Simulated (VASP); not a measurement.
# Electron bands of 1T-MgI₂ monolayer, by element

1T-MgI₂ monolayer; a = 4.157 Å in the plane. Computed with r²SCAN in VASP (a plane-wave cutoff of 350 eV and 9 × 9 × 1 k-points). The size of the dots shows how much of each state lies on each element, as shares of the weight projected on atoms.

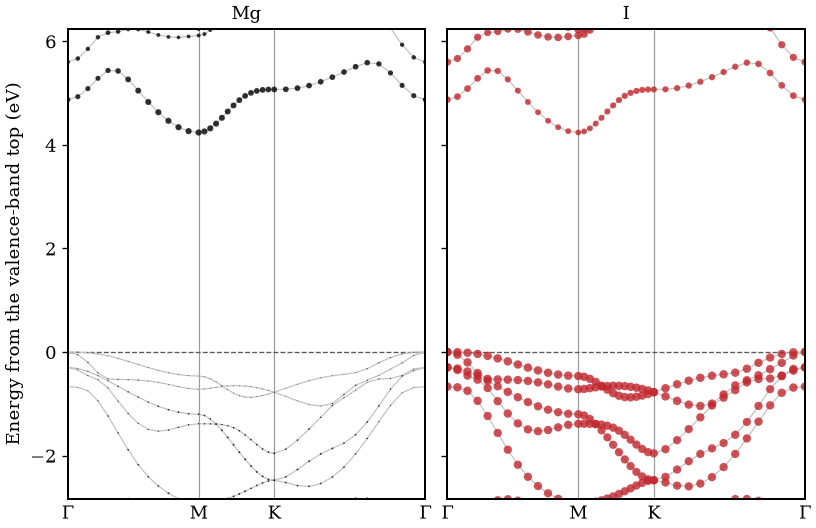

At the valence-band top, at Γ, 98 % of the weight lies on I and 2 % on Mg. At the conduction-band bottom, at M, 54 % of the weight lies on Mg and 46 % on I. Along this path the valence-band top lies at Γ and the conduction-band bottom at M. The gap between them is 4.24 eV and indirect; the smallest vertical gap is 4.70 eV, at M. Spin–orbit coupling is left out.

The run (VASP, SCF and bands, r2SCAN+rVV10, MgI2, 3 atoms, k-mesh 9×9×1, cutoff 350 eV) took 85 s on 4 MPI ranks of AMD EPYC 7R43 (Zen 3), shared host.
